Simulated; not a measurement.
# C$_{9}$H$_{17}$O$_{4}$Ta (TaCp(OMe)4): what the fields show

Input

```
crystal:
  periodic: [false, false, false]
  atoms:
    - {symbol: Ta, position_ang: [-0.000287, 0.003670, -0.098795]}
    - {symbol: C, position_ang: [1.212744, -0.564845, 1.986598]}
    - {symbol: C, position_ang: [-0.151426, -0.834515, 2.251697]}
    - {symbol: C, position_ang: [-0.854779, 0.392074, 2.216671]}
    - {symbol: C, position_ang: [0.074503, 1.422643, 1.931055]}
    - {symbol: C, position_ang: [1.353747, 0.831238, 1.791659]}
    - {symbol: H, position_ang: [2.008483, -1.303876, 1.904237]}
    - {symbol: H, position_ang: [-0.590775, -1.819439, 2.402351]}
    - {symbol: H, position_ang: [-1.928804, 0.517304, 2.343849]}
    - {symbol: H, position_ang: [-0.158252, 2.479321, 1.809079]}
    - {symbol: H, position_ang: [2.276180, 1.353755, 1.542152]}
    - {symbol: O, position_ang: [1.689960, -0.154850, -1.029535]}
    - {symbol: C, position_ang: [2.599988, 0.662261, -1.676508]}
    - {symbol: H, position_ang: [3.044506, 0.139724, -2.541836]}
    - {symbol: H, position_ang: [3.425955, 0.954641, -0.999370]}
    - {symbol: H, position_ang: [2.106561, 1.584824, -2.033576]}
    - {symbol: O, position_ang: [-0.069497, 1.720238, -0.998061]}
    - {symbol: C, position_ang: [-1.021265, 2.678921, -1.300862]}
    - {symbol: H, position_ang: [-0.771164, 3.185144, -2.249734]}
    - {symbol: H, position_ang: [-1.075300, 3.453201, -0.510591]}
    - {symbol: H, position_ang: [-2.020614, 2.216412, -1.395123]}
    - {symbol: O, position_ang: [-1.906042, 0.015858, -0.473464]}
    - {symbol: C, position_ang: [-2.937002, -0.902408, -0.361424]}
    - {symbol: H, position_ang: [-2.587521, -1.915583, -0.633756]}
    - {symbol: H, position_ang: [-3.774226, -0.622979, -1.026100]}
    - {symbol: H, position_ang: [-3.330172, -0.946475, 0.674916]}
    - {symbol: O, position_ang: [-0.170370, -1.884554, -0.510648]}
    - {symbol: C, position_ang: [0.703363, -2.939802, -0.711700]}
    - {symbol: H, position_ang: [1.614621, -2.596975, -1.236100]}
    - {symbol: H, position_ang: [0.221692, -3.728729, -1.316404]}
    - {symbol: H, position_ang: [1.015171, -3.396197, 0.249353]}
basis:
  gaussian: {orbitals: def2-TZVP, initial_orbitals: start.molden}
hamiltonian: {xc: pbe0, dispersion: d4}
scf: {omitted_lower_state_checks: [starts]}
output: {orbitals: {seedname: orbitals}}
```

Command:

```sh
dft run in.yaml --threads 4 --pin off --events-out ev --progress --plain --max-ram 6963MiB
```

Geometry: PBE0-D4/def2-SVP; core potentials replace the inner electrons of Ta.

Computed with an electronic-structure code, RKS PBE0-D4/def2-TZVP.

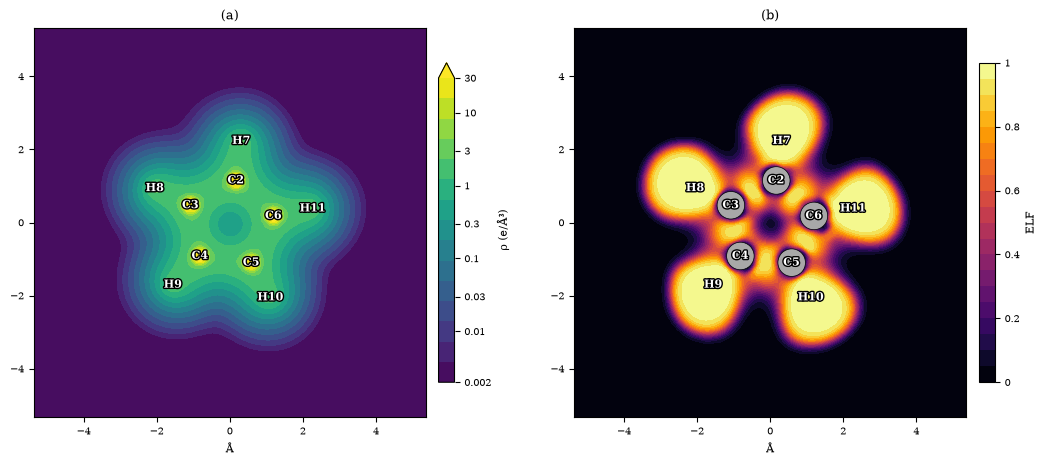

Figure 1. (a) electron density; (b) ELF on the plane of atoms C2, C3 and H8. Grey discs cover the atomic cores in the ELF map.

Read the bonding off the picture.

Answer. Atoms in the plane: C and H. C–C (1.41 Å): ρ is about 2 e/Å³ halfway; the ELF peaks at about 0.95 between the atoms; localised, covalent bonding. C–H (1.09 Å): ρ at the midpoint is about 2 e/Å³; the ELF climbs to about 1 towards the hydrogen, as it does in any bond to H; a covalent bond by its length.

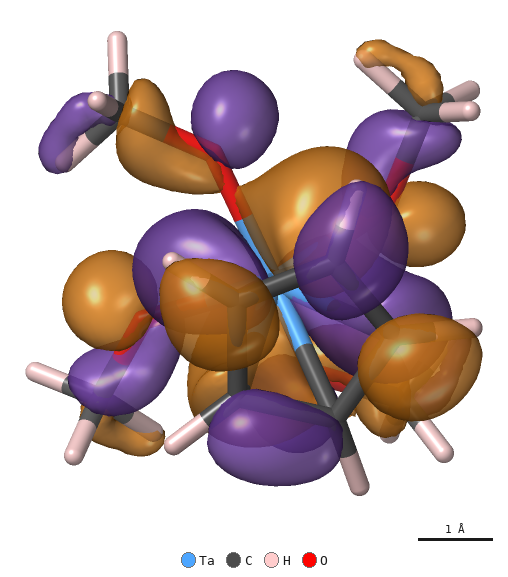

Figure 2. One frontier orbital at ±0.06 Å⁻³ᐟ² (orange and purple are the two phases), seen at an oblique angle.

Which orbital is it: HOMO or LUMO?

Answer. The LUMO, at −1.20 eV. Its weight (Hirshfeld) is mainly on Ta1 (about 50 %) and C2 (about 5 %).

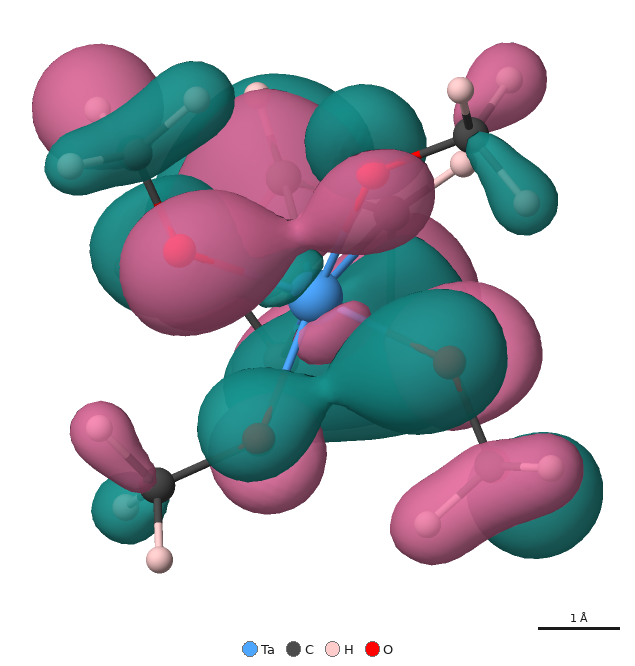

Figure 3. The HOMO−1 at ±0.05 Å⁻³ᐟ² (teal and pink are the two phases), seen at a tilt.

Describe this orbital and give its energy.

Answer. Its weight (Hirshfeld) is mainly on C5 (about 15 %), C2 (about 15 %), O17 (about 15 %), O27 (about 15 %), C3 (about 5 %) and C4 (about 5 %). Its energy is −6.92 eV.

The PBE0-D4/def2-TZVP single point behind this (31 atoms in its input) took 36 s of wall time on 4 threads of Arm Neoverse V2. The host was shared, so the time is rough. The program was a development build.
